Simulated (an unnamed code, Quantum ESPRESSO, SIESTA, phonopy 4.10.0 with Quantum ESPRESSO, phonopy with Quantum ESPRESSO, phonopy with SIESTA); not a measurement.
## CdH2 (Fm-3m): converging finite-displacement phonons

Wanted: convergence of finite-displacement phonons of CdH2 (Fm-3m).

Calculated with Quantum ESPRESSO 7.5; DFT PBE, plane waves, GBRV ultrasoft pseudopotentials (first level).

The structure was built from a prototype and need not be the compound's stable phase.

### Step 1. The structure

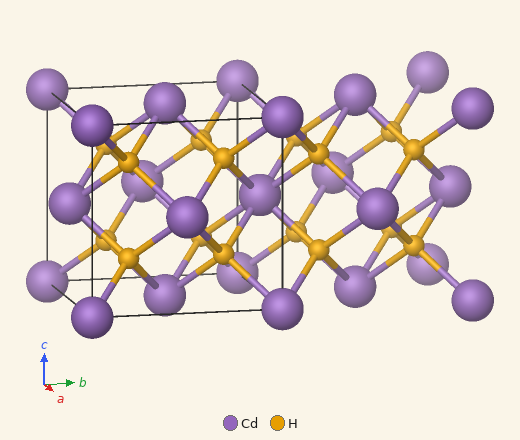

The cell as given, slightly off an axis (cadmium purple, hydrogen orange). 1×2×1 cells are drawn. This picture shows the conventional cell, with its axes. Some periodic images of atoms are drawn too.

Structure file:

```cif
data_structure
_symmetry_space_group_name_H-M 'Fm-3m'
_symmetry_Int_Tables_number 225
_cell_length_a 5.4771
_cell_length_b 5.4771
_cell_length_c 5.4771
_cell_angle_alpha 90.000
_cell_angle_beta 90.000
_cell_angle_gamma 90.000
_cell_volume 164.30
loop_
_atom_site_label
_atom_site_type_symbol
_atom_site_symmetry_multiplicity
_atom_site_Wyckoff_symbol
_atom_site_fract_x
_atom_site_fract_y
_atom_site_fract_z
_atom_site_occupancy
Cd1 Cd 4 a 0.00000 0.00000 0.00000 1
H1 H 8 c 0.75000 0.25000 0.75000 1
```

### Step 2. A first look

A cheap run with smearing and empty bands tells whether the crystal has a gap, which sets the smearing width and the k meshes later on.

This step: DFT PBE, scalar-relativistic, plane waves, PAW; PAW set soft_1 (unnamed code).

Input file input.yaml:

```yaml
crystal:
  lattice:
    - [-2.73854553, 0.0, 2.73854553]
    - [0.0, 2.73854553, 2.73854553]
    - [-2.73854553, 2.73854553, 0.0]
  atoms:
    - { symbol: Cd, position: [0.0, 0.0, 0.0] }
    - { symbol: H, position: [0.75, 0.75, 0.75] }
    - { symbol: H, position: [0.25, 0.25, 0.25] }
kpoints:
  mp_grid: { grid: [6, 6, 6] }
hamiltonian:
  xc: pbe
  pseudopotentials: { kind: paw, paw: { folder: soft_1 } }
scf:
  occupations: { method: gaussian, width: 0.1 }
output:
  forces: true
  stress: true
  eigenvalues: true
```

Launch:

```console
$ dft run input.yaml --threads 4 --pin off --max-ram 9216MiB --backend cpu --events-out ev --progress --plain --runs-dir out
```

Numbers of over 12 decimals in the logs are rounded to 6 here.

What it wrote:

```text
Engine: dft, aarch64-unknown-linux-gnu
Pseudopotentials: kind: paw
Pseudopotential: Cd, paw, valence charge 20, recommended cutoff 420 eV (normal), soft_1/Cd.paw
Pseudopotential: H, paw, valence charge 1, recommended cutoff 420 eV (normal), soft_1/H.paw
Functional definition: PBE
  parameter kappa = 0.804
  parameter beta = 0.066725
  exchange = pbe_x(kappa = kappa, mu = beta*pi^2/3)
  correlation = pbe_c(beta = beta)
Crystal: 3 atoms, lattice volume = 41.076 Å³
Basis set: ecut = 420 eV, 821 PW (Γ), exchange–correlation on 54×54×54 points (8 copies of the dense FFT grid, shifted against one another)
Bands: 15, of which v1, the nominal top of the filled ones, is band 11 counted from 1 (10 counted from 0)
Symmetry: 48 space group operations
Space group: Fm-3m (ITA 225), of the structure as read, at distance tolerance 3.5e-5 Å
k-points: 16 of 216
Non-local potential: Cd, projectors of the file, l = 0: 3, l = 1: 2, l = 2: 2, l = 3: 1
[...]
E_ewald      = -2510.035608
  E_smearing   = -0.001552  (= −TS)
  E_closure    = -0.000000  (closes the sum)
  Σ components = -8284.370878   (vs F -8284.370878, Δ=0.00e0)
--- Forces (eV/Å), atoms counted from 1 ---
  atom   1  Cd     0.00000000     0.00000000     0.00000000
  atom   2  H      0.00000000    -0.00000000     0.00000000
  atom   3  H     -0.00000000     0.00000000     0.00000000
  max |Σ_I F_I| component: 1.37e-18 eV/Å
--- Stress (GPa, compression-positive) ---
       -8.003902       0.000000       0.000000
        0.000000      -8.003902      -0.000000
       -0.000000      -0.000000      -8.003902
  P = ⅓ Tr σ = -8.0039 GPa (-80.039 kbar)
--- Band table (eV; the first three rows and the last of 16) ---
  k-point 0: bands = [... 7 lower, -1.8622, -1.8622, -1.4049, 6.7575, 14.8019, 15.3916, 15.3916, 15.3916]
  k-point 1: bands = [... 7 lower, -1.8609, -1.8609, -0.9769, 6.5005, 12.1382, 14.2647, 14.5575, 14.5575]
  k-point 2: bands = [... 7 lower, -1.8133, -1.8133, 0.3420, 4.9273, 10.5283, 12.8377, 13.7078, 13.7078]
  k-point 15: bands = [... 7 lower, -1.8146, -1.7592, 2.9819, 4.7401, 5.7098, 9.2052, 12.6139, 16.2300]
[key lines of the parts left out:]
SCF converged after 7 iterations
Free energy (F): -8284.370878 eV
Fermi energy:    6.392356 eV
```

It took 0.89 s on 4 threads of Arm Neoverse V1, shared host; peak memory 0.27 GiB.

Worked out from the results:

```
pressure          : -8.004 GPa
volume per atom   : 13.69 Å³
gap on the k-mesh : 0 eV
```

No gap opens on this mesh, so smearing is kept; the start stands at -8.0 GPa.

### Step 3. Relaxing the cell, Quantum ESPRESSO PBE

A level has its own equilibrium cell, which is sought here; levels that aren't relaxed below take the first one's cell. Plane waves with GBRV ultrasoft potentials: the basis doesn't move with the atoms and converges with the cutoff.

This step: DFT PBE, plane waves, GBRV ultrasoft pseudopotentials (Quantum ESPRESSO 7.5).

Input file relax.py:

```python
import os
import numpy as np
from ase.io import read, write
from ase.calculators.espresso import Espresso, EspressoProfile
from ase.constraints import FixSymmetry
from ase.optimize import BFGS
from ase.filters import FrechetCellFilter

def calculator(label):
    return Espresso(profile=EspressoProfile(command='mpirun -n 4 pw.x -nk 4', pseudo_dir=os.path.abspath('pseudo')), directory=label,
                    pseudopotentials={'Cd': 'Cd.upf', 'H': 'H.upf'}, kpts=(14, 14, 14),
                    input_data=dict(ecutwfc=54.0, ecutrho=324.0, occupations='smearing', smearing='fd', degauss=0.00735, conv_thr=1e-10,
                                    mixing_beta=0.7, electron_maxstep=200, tprnfor=True, tstress=True, disk_io='none'))

atoms = read('POSCAR')
atoms.set_constraint(FixSymmetry(atoms, symprec=1e-3))
atoms.calc = calculator('relax')
opt = BFGS(FrechetCellFilter(atoms), trajectory='relax.traj')
if not opt.run(fmax=0.002, steps=80):
    raise RuntimeError('relaxation not converged')
print('cell', atoms.cell.cellpar().round(4), 'volume per atom', round(atoms.get_volume() / len(atoms), 4))
```

Input file POSCAR:

```
Cd H 
 1.0000000000000000
    -2.7385455300000001    0.0000000000000000    2.7385455300000001
     0.0000000000000000    2.7385455300000001    2.7385455300000001
    -2.7385455300000001    2.7385455300000001    0.0000000000000000
 Cd  H  
   1   2
Direct
 -0.0000000000000000  0.0000000000000000 -0.0000000000000000
  0.7500000000000001  0.7500000000000001  0.7500000000000001
  0.2500000000000000  0.2500000000000000  0.2500000000000000
```

Launch:

```console
$ python relax.py
```

What it wrote:

```text
[clock times left out]
Step          Energy          fmax
BFGS:    0    -1590.757907        0.728026
BFGS:    1    -1590.778027        0.701831
BFGS:    2    -1590.976308        0.049270
BFGS:    3    -1590.973892        0.013345
BFGS:    4    -1590.974652        0.000131
cell [ 3.5963  3.5963  3.5963 60.     60.     60.    ] volume per atom 10.9631
```

Step by step:

| step | energy less that of the first step (eV) | volume (Å³) |
| --- | --- | --- |
| 1 | 0.0000 | 41.08 |
| 2 | -0.0201 | 40.65 |
| 3 | -0.2184 | 33.28 |
| 4 | -0.2160 | 32.78 |
| 5 | -0.2167 | 32.89 |

| conventional cell, symmetrised | before | after | change |
| --- | --- | --- | --- |
| a (Å) | 5.477 | 5.086 | -7.1 % |
| b (Å) | 5.477 | 5.086 | -7.1 % |
| c (Å) | 5.477 | 5.086 | -7.1 % |
| volume (Å³/atom) | 13.69 | 10.96 | -19.9 % |

The relaxed structure:

```
Cd H
1.0
    -2.54297    0.00000    2.54297
     0.00000    2.54297    2.54297
    -2.54297    2.54297    0.00000
Cd H
1 2
Direct
  0.00000 0.00000 0.00000
  0.75000 0.75000 0.75000
  0.25000 0.25000 0.25000
```

Numbers from this step:

```yaml
volume_per_atom: 10.96 Å³
```

The cutoff is raised for this step, since the stress converges more slowly than the forces and a low one would shrink the cell.

### Step 4. Displaced cells, Quantum ESPRESSO PBE (own cell)

At the zone centre all cells move alike, so single atoms of the unit cell are moved, by 0.02 Å along the few directions that symmetry leaves unlike. A plane-wave run of another program serves as the yardstick of the series.

Input file forces.py:

```python
import os
import numpy as np
from ase.io import read, write
from ase.calculators.espresso import Espresso, EspressoProfile
from glob import glob

def calculator(label):
    return Espresso(profile=EspressoProfile(command='mpirun -n 4 pw.x -nk 4', pseudo_dir=os.path.abspath('pseudo')), directory=label,
                    pseudopotentials={'Cd': 'Cd.upf', 'H': 'H.upf'}, kpts=(14, 14, 14),
                    input_data=dict(ecutwfc=40.0, ecutrho=240.0, occupations='smearing', smearing='fd', degauss=0.00735, conv_thr=1e-10,
                                    mixing_beta=0.7, electron_maxstep=200, tprnfor=True, tstress=False, disk_io='none'))

forces = []
for name in sorted(glob('POSCAR-*')):
    atoms = read(name, format='vasp')
    atoms.calc = calculator(name.replace('POSCAR', 'disp'))
    forces.append(atoms.get_forces())
    print(name, 'energy', round(atoms.get_potential_energy(), 6), 'eV  largest force', round(float(abs(forces[-1]).max()), 5), 'eV/A', flush=True)
np.save('forces.npy', np.array(forces))
```

Input file POSCAR:

```
Cd H 
 1.0000000000000000
    -2.5429700000000004    0.0000000000000000    2.5429700000000008
     0.0000000000000000    2.5429700000000004    2.5429700000000013
    -2.5429700000000004    2.5429700000000000    0.0000000000000000
 Cd  H  
   1   2
Direct
  0.0000000000000000  0.0000000000000000  0.0000000000000000
  0.7499999999999999  0.7500000000000001  0.7500000000000000
  0.2499999999999999  0.2500000000000001  0.2500000000000000
```

Input file displace.py:

```python
import phonopy
from phonopy.interface.calculator import read_crystal_structure, write_supercells_with_displacements

cell, info = read_crystal_structure('POSCAR', interface_mode='vasp')
ph = phonopy.Phonopy(cell, supercell_matrix=[1, 1, 1], primitive_matrix='P')
ph.generate_displacements(distance=0.02)
write_supercells_with_displacements('vasp', ph.supercell, ph.supercells_with_displacements)
ph.save('phonopy_disp.yaml')
print(len(ph.supercells_with_displacements), 'displaced supercells of', len(ph.supercell), 'atoms')
```

Launch:

```console
$ python displace.py
$ python forces.py
```

What it wrote:

```text
POSCAR-001 energy -1590.942952 eV  largest force 0.00806 eV/A
POSCAR-002 energy -1590.942718 eV  largest force 0.01254 eV/A
```

The largest force components lie between 0.0081 and 0.013 eV/Å. The forces are taken at 40 Ry, well under the cutoff of the relaxation, so they carry a larger basis error.

### Step 5. From forces to phonons, Quantum ESPRESSO PBE (own cell)

Forces over shifts give the constants, symmetry fills in the rest, and the drift of the forces is removed so that the acoustic modes vanish at Γ.

Input file phonons.py:

```python
import numpy as np
import phonopy

ph = phonopy.load('phonopy_disp.yaml', produce_fc=False, is_nac=False)
f = np.load('forces.npy')
ph.forces = f - f.mean(axis=1, keepdims=True)
ph.produce_force_constants()
ph.symmetrize_force_constants()
ph.run_qpoints([[0, 0, 0]])
print('THz', np.round(ph.qpoints.frequencies[0], 3))
ph.set_irreps([0, 0, 0], degeneracy_tolerance=0.05)
ph.show_irreps()
```

Launch:

```console
$ python phonons.py
```

What it wrote:

```text
THz [-8.385 -8.385 -8.385 -0.    -0.     0.    19.002 19.002 19.002]

-------------------------------
  Irreducible representations
-------------------------------
q-point: [0. 0. 0.]
Point group: m-3m
Point group at q-point: m-3m

Original rotation matrices:

     1         2         3         4         5         6
 --------  --------  --------  --------  --------  --------
  1  0  0  -1  0  0   1  1  1  -1 -1 -1   0  1  0   0 -1  0
  0  1  0   0 -1  0   0  0 -1   0  0  1   1  0  0  -1  0  0
  0  0  1   0  0 -1  -1  0  0   1  0  0  -1 -1 -1   1  1  1

     7         8         9        10        11        12
 --------  --------  --------  --------  --------  --------
  0  0 -1   0  0  1   0  0  1   0  0 -1  -1  0  0   1  0  0
  1  1  1  -1 -1 -1  -1 -1 -1   1  1  1   0 -1  0   0  1  0
  0 -1  0   0  1  0   1  0  0  -1  0  0   1  1  1  -1 -1 -1

    13        14        15        16        17        18
 --------  --------  --------  --------  --------  --------
 -1 -1 -1   1  1  1   0 -1  0   0  1  0   0  0  1   0  0 -1
  0  0  1   0  0 -1  -1  0  0   1  0  0   0  1  0   0 -1  0
  0  1  0   0 -1  0   0  0 -1   0  0  1  -1 -1 -1   1  1  1

    19        20        21        22        23        24
 --------  --------  --------  --------  --------  --------
 -1  0  0   1  0  0  -1 -1 -1   1  1  1   0 -1  0   0  1  0
  0  0 -1   0  0  1   1  0  0  -1  0  0   1  1  1  -1 -1 -1
  0 -1  0   0  1  0   0  0  1   0  0 -1  -1  0  0   1  0  0

    25        26        27        28        29        30
 --------  --------  --------  --------  --------  --------
  1  0  0  -1  0  0   1  1  1  -1 -1 -1   0  1  0   0 -1  0
 -1 -1 -1   1  1  1   0 -1  0   0  1  0   0  0  1   0  0 -1
  0  1  0   0 -1  0   0  0 -1   0  0  1   1  0  0  -1  0  0

    31        32        33        34        35        36
 --------  --------  --------  --------  --------  --------
  0  0 -1   0  0  1  -1 -1 -1   1  1  1   0 -1  0   0  1  0
[...]
37        38        39        40        41        42
 --------  --------  --------  --------  --------  --------
[...]
43        44        45        46        47        48
 --------  --------  --------  --------  --------  --------
[...]
Transformation matrix:

-0.500  0.000 -0.500
 0.000  0.500  0.500
 0.500  0.500  0.000

Rotation matrices after transformation matrix:

     E         i        C4        S4       C4^2       sgh
 --------  --------  --------  --------  --------  --------
[...]
C4        S4       C4^2       sgh       C2        sgd
 --------  --------  --------  --------  --------  --------
[...]
C4^2       sgh       C2        sgd       C3        S6
 --------  --------  --------  --------  --------  --------
[...]
C2        sgd       C3        S6        C4        S4
 --------  --------  --------  --------  --------  --------
[...]
C3        S6        C2        sgd       C3        S6
 --------  --------  --------  --------  --------  --------
[...]
C4        S4        C3        S6        C4        S4
 --------  --------  --------  --------  --------  --------
[...]
0  1  0   0 -1  0   0  0  1   0  0 -1   0  0  1   0  0 -1
  1  0  0  -1  0  0   1  0  0  -1  0  0   0 -1  0   0  1  0

    C3        S6        C2        sgd       C3        S6
 --------  --------  --------  --------  --------  --------
  0 -1  0   0  1  0  -1  0  0   1  0  0   0 -1  0   0  1  0
  0  0  1   0  0 -1   0  0  1   0  0 -1   0  0 -1   0  0  1
 -1  0  0   1  0  0   0  1  0   0 -1  0   1  0  0  -1  0  0

    C2        sgd       C3        S6        C4        S4
 --------  --------  --------  --------  --------  --------
 -1  0  0   1  0  0   0  1  0   0 -1  0   1  0  0  -1  0  0
  0  0 -1   0  0  1   0  0 -1   0  0  1   0  0 -1   0  0  1
  0 -1  0   0  1  0  -1  0  0   1  0  0   0  1  0   0 -1  0

Character table:

  1 (  -8.385): T1u
    ( 3,   0.0) ( 3, 180.0) ( 1,   0.0) ( 1, 180.0) ( 1, 180.0) ( 1,   0.0)
    ( 1,   0.0) ( 1, 180.0) ( 1, 180.0) ( 1,   0.0) ( 1, 180.0) ( 1,   0.0)
    ( 1, 180.0) ( 1,   0.0) ( 1, 180.0) ( 1,   0.0) ( 0,   0.0) ( 0,   0.0)
    ( 1, 180.0) ( 1,   0.0) ( 0,   0.0) ( 0,   0.0) ( 1,   0.0) ( 1, 180.0)
    ( 0,   0.0) ( 0,   0.0) ( 1, 180.0) ( 1,   0.0) ( 0,   0.0) ( 0,   0.0)
    ( 1,   0.0) ( 1, 180.0) ( 0,   0.0) ( 0,   0.0) ( 1,   0.0) ( 1, 180.0)
    ( 0,   0.0) ( 0,   0.0) ( 1, 180.0) ( 1,   0.0) ( 0,   0.0) ( 0,   0.0)
    ( 1, 180.0) ( 1,   0.0) ( 0,   0.0) ( 0,   0.0) ( 1,   0.0) ( 1, 180.0)

  4 (  -0.000): T1u
    ( 3,   0.0) ( 3, 180.0) ( 1,   0.0) ( 1, 180.0) ( 1, 180.0) ( 1,   0.0)
    ( 1,   0.0) ( 1, 180.0) ( 1, 180.0) ( 1,   0.0) ( 1, 180.0) ( 1,   0.0)
    ( 1, 180.0) ( 1,   0.0) ( 1, 180.0) ( 1,   0.0) ( 0,   0.0) ( 0,   0.0)
    ( 1, 180.0) ( 1,   0.0) ( 0,   0.0) ( 0,   0.0) ( 1,   0.0) ( 1, 180.0)
    ( 0,   0.0) ( 0,   0.0) ( 1, 180.0) ( 1,   0.0) ( 0,   0.0) ( 0,   0.0)
    ( 1,   0.0) ( 1, 180.0) ( 0,   0.0) ( 0,   0.0) ( 1,   0.0) ( 1, 180.0)
    ( 0,   0.0) ( 0,   0.0) ( 1, 180.0) ( 1,   0.0) ( 0,   0.0) ( 0,   0.0)
    ( 1, 180.0) ( 1,   0.0) ( 0,   0.0) ( 0,   0.0) ( 1,   0.0) ( 1, 180.0)

  7 (  19.002): T2g
    ( 3,   0.0) ( 3,   0.0) ( 1, 180.0) ( 1, 180.0) ( 1, 180.0) ( 1, 180.0)
    ( 1, 180.0) ( 1, 180.0) ( 1, 180.0) ( 1, 180.0) ( 1,   0.0) ( 1,   0.0)
    ( 1, 180.0) ( 1, 180.0) ( 1,   0.0) ( 1,   0.0) ( 0,   0.0) ( 0,   0.0)
    ( 1,   0.0) ( 1,   0.0) ( 0,   0.0) ( 0,   0.0) ( 1, 180.0) ( 1, 180.0)
    ( 0,   0.0) ( 0,   0.0) ( 1,   0.0) ( 1,   0.0) ( 0,   0.0) ( 0,   0.0)
    ( 1, 180.0) ( 1, 180.0) ( 0,   0.0) ( 0,   0.0) ( 1, 180.0) ( 1, 180.0)
    ( 0,   0.0) ( 0,   0.0) ( 1,   0.0) ( 1,   0.0) ( 0,   0.0) ( 0,   0.0)
    ( 1,   0.0) ( 1,   0.0) ( 0,   0.0) ( 0,   0.0) ( 1, 180.0) ( 1, 180.0)
```

Worked out from the results:

```yaml
highest_optical_zone_centre_mode_no_lo_to_term: 633.9 cm⁻¹
lowest_optical_zone_centre_mode: -279.7 cm⁻¹
```

No LO-TO term; unit eigenvectors of the mass-weighted matrix. Modes at Γ, with each element's share of the kinetic energy (negative means imaginary):

| mode | frequency (cm⁻¹) | symmetry | Cd % | H % |
| --- | --- | --- | --- | --- |
| 1 | -279.7 | T1u | 2 | 98 |
| 2 | -279.7 | T1u | 2 | 98 |
| 3 | -279.7 | T1u | 2 | 98 |
| 4 | 0.0 | T1u | 98 | 2 |
| 5 | 0.0 | T1u | 98 | 2 |
| 6 | 0.0 | T1u | 98 | 2 |
| 7 | 633.9 | T2g | 0 | 100 |
| 8 | 633.9 | T2g | 0 | 100 |
| 9 | 633.9 | T2g | 0 | 100 |

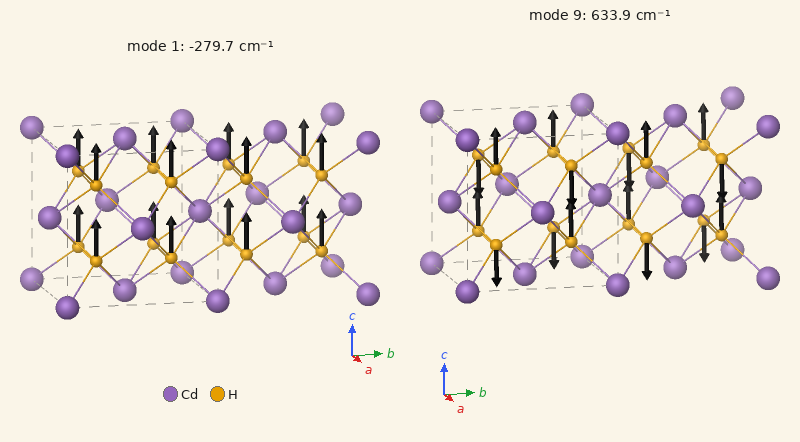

Displacement patterns of modes 1 and 9 at Γ; arrows are exaggerated. 1×2×1 conventional cells are drawn. Some periodic images of atoms are drawn too.

The lowest optical mode at Γ is imaginary, 280i cm⁻¹.

### Step 6. Displaced cells, cutoff 600 Ry

The cutoff sets the plane-wave basis or, with atomic orbitals, the real-space grid on which the energy ripples as atoms move; second derivatives magnify both errors, so it is scanned. Strictly confined atomic orbitals (DZP) keep the basis small; forces then carry an error of the basis and a ripple from the real-space grid.

This step: DFT PBE, numerical atomic orbitals (DZP), PseudoDojo norm-conserving pseudopotentials converted to PSML (SIESTA 5.4.2).

Input file forces.py:

```python
import os
import numpy as np
from ase.io import read, write
from ase.units import Rydberg
from ase.calculators.siesta import Siesta
from ase.calculators.siesta.parameters import Species
from glob import glob

def calculator(label):
    return Siesta(label='siesta', directory=label, command='mpirun -n 4 siesta < PREFIX.fdf > PREFIX.out', xc='PBE', basis_set='DZP',
                  energy_shift=0.005 * Rydberg, mesh_cutoff=600 * Rydberg, spin='non-polarized', pseudo_path=os.path.abspath('pseudo'), symlink_pseudos=True,
                  species=[Species(symbol=e, basis_set='DZP', pseudopotential=e + '.psml') for e in ['Cd', 'H']],
                  fdf_arguments={'kgrid.MonkhorstPack': ['14 0 0 0.0', '0 14 0 0.0', '0 0 14 0.0'], 'SCF.DM.Tolerance': 1e-6, 'MaxSCFIterations': 200, 'SCF.MustConverge': True,
                                 'ElectronicTemperature': '0.1 eV', 'SCF.Mixer.Weight': 0.2, 'SCF.Mixer.History': 8, 'Diag.ParallelOverK': True})

forces = []
for name in sorted(glob('POSCAR-*')):
    atoms = read(name, format='vasp')
    atoms.calc = calculator(name.replace('POSCAR', 'disp'))
    forces.append(atoms.get_forces())
    print(name, 'energy', round(atoms.get_potential_energy(), 6), 'eV  largest force', round(float(abs(forces[-1]).max()), 5), 'eV/A', flush=True)
np.save('forces.npy', np.array(forces))
```

POSCAR is that of step 4.

displace.py is that of step 4.

Launch:

```console
$ python displace.py
$ python forces.py
```

What it wrote:

```text
POSCAR-001 energy -4800.29686 eV  largest force 0.01166 eV/A
POSCAR-002 energy -4800.296551 eV  largest force 0.01561 eV/A
```

The largest force components lie between 0.012 and 0.016 eV/Å.

(Part 1 of 3 ends here.)

[Host names and launcher messages were left out of these logs when they were recorded.]

[Logs are printed without paths, hosts, clocks, repeated set-up lines and the standing remarks that a program may print on its own settings, such as how far it seeks lower states.]

[Hosts, paths, dates, database ids (printed as entryN), source tags and the programs' standing remarks are cut or masked in the printed files.]
